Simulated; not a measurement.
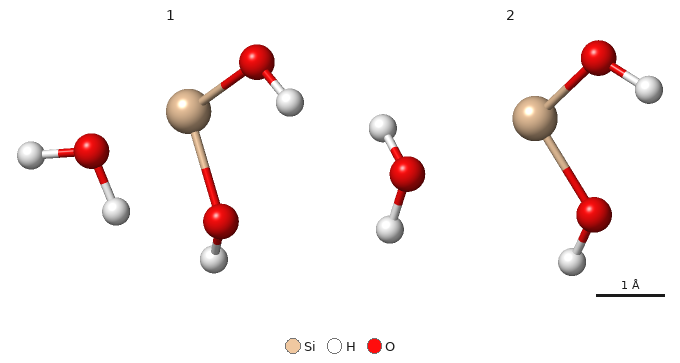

Two geometries of SiH4O3, drawn at one scale. One is the start of a relaxation, the other its converged end. A ball-and-stick model, seen at a tilt.

All numbers below come from RKS PBE0-D4/def2-SVP. (no spin polarisation; force threshold 0.03 eV/Å; at most 50 steps)

Q: Which one is relaxed?

A: Structure 1 is the relaxed one. The run was meant to prepare an end point of a later path (reaction) calculation, from a guessed geometry; whether the relaxed structure still is that end point isn't judged here. After 16 accepted moves (20 points after the start) the energy has fallen by 4.39 kcal/mol. Largest force component: 0.78 eV/Å at the start, 0.0068 eV/Å at the end. The line search rejected the trial steps at points 1, 12, 15, 17 of the run, counted from 0. The largest move after the best rigid fit is that of an H atom, 1.02 Å. By element the largest moves are H 1.02 Å, O 0.63 Å, Si 0.14 Å. Among the contacts that change: O–Si 2.877 → 2.250 Å, O–Si 1.684 → 1.732 Å, H–O 0.984 → 0.966 Å, H–O 0.966 → 0.974 Å. Bond angles that change, for instance: H–O–H 102.9° → 105.9°. Among other motions, groups turn about O–Si by about 25°. Cost: 44 s on 1 thread of Arm Neoverse V2 (shared host), peak memory 0.15 GiB.

Limits of the set-up: the start holds two separate molecules, 2.7 Å apart at their closest, whose relative position is a soft coordinate.
